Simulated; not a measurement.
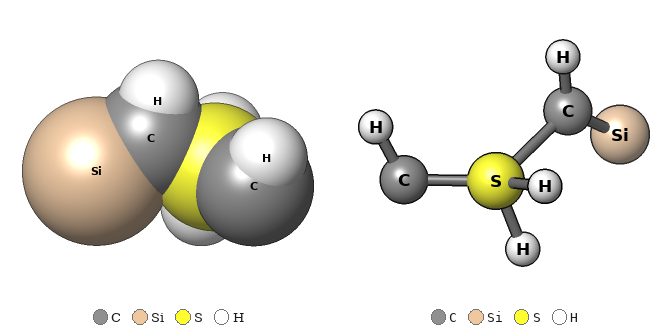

Both panels show the same species.

The geometry was computed by an optimisation with PBE0-D4/def2-TZVP. No frequency run is at hand to confirm it as a minimum.

**Give the formula.**

C2H4SSi, 8 atoms: 2 carbon, 4 hydrogen, 1 sulfur and 1 silicon.

**What is the point group of this geometry?**

C1.

More results for the same structure follow; atom numbers are the same in all pictures, views and colours differ.

## Electronic properties

No frequency run is at hand to confirm it as a minimum. Level of theory: RKS B3LYP-D4/def2-TZVPP.

**Give the dispersion correction at this level.**

−34.4 kJ/mol.

## Dipole moment

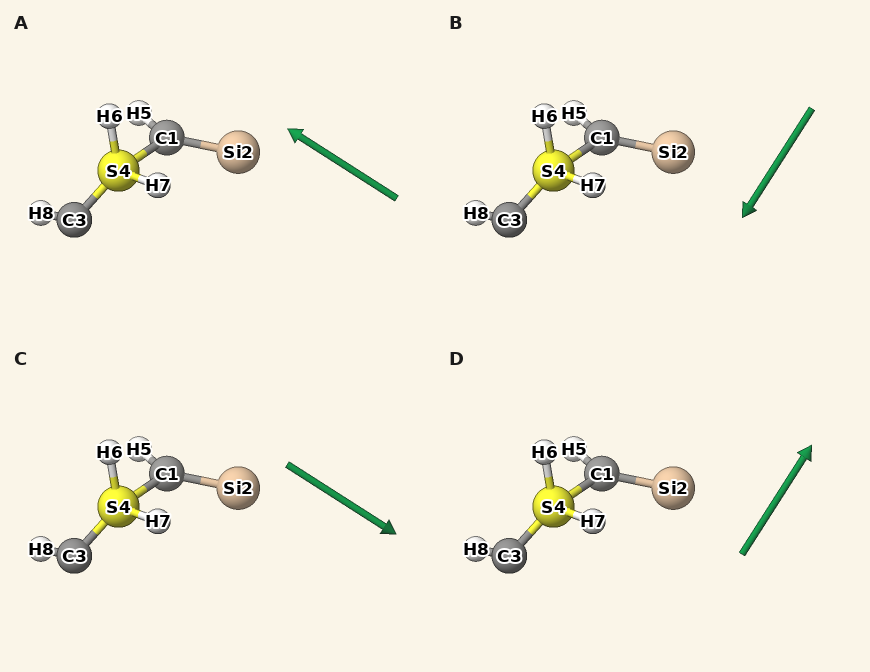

The same molecule four times, each with an arrow. No frequency run is at hand to confirm it as a minimum. Level of theory: RKS PBE0-D4/def2-TZVP.

**Which arrow points along the dipole moment, from the negative to the positive end?**

D. The dipole moment is 3.38 D; it points from the side of H8 to the side of Si2 (the outermost atoms at the two ends).

## Charges

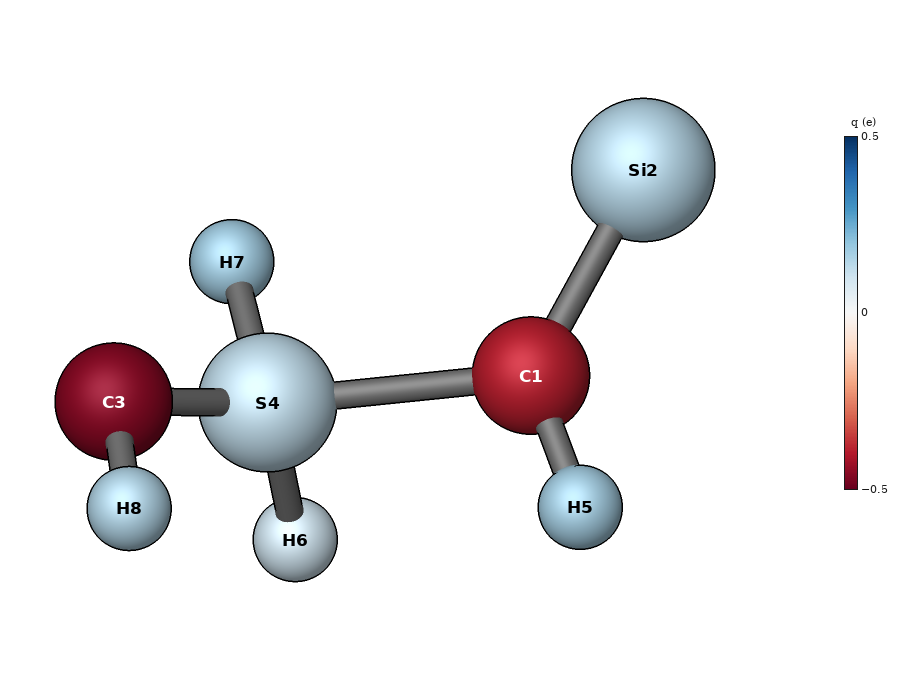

Atoms are coloured by their Mulliken charges. No frequency run is at hand to confirm it as a minimum. Level of theory: RKS PBE0-D4/def2-TZVP.

**Which atom carries the highest charge (most positive or least negative)?**

H5, H7 (0.17 e).

**And the lowest?**

C3 (−0.46 e).

Give the Mulliken charges atom by atom.

```csv
atom,value (e)
C1,−0.39
Si2,0.14
C3,−0.46
S4,0.12
H5,0.17
H6,0.10
H7,0.17
H8,0.15
```

Mulliken values depend strongly on the basis set and can even reverse the polarity of a bond.

Wall-clock times with 8 atoms in the input: B3LYP-D4/def2-TZVPP, 3.2 s; PBE0-D4/def2-TZVP, 47 s. They ran on 2 threads of Arm Neoverse V1. Launch command: `dft run in.yaml --threads 2 --pin off --events-out ev --progress --plain --max-ram 4352MiB`. This isn't a like-for-like benchmark. The hosts were shared with other jobs. The program was a development build.
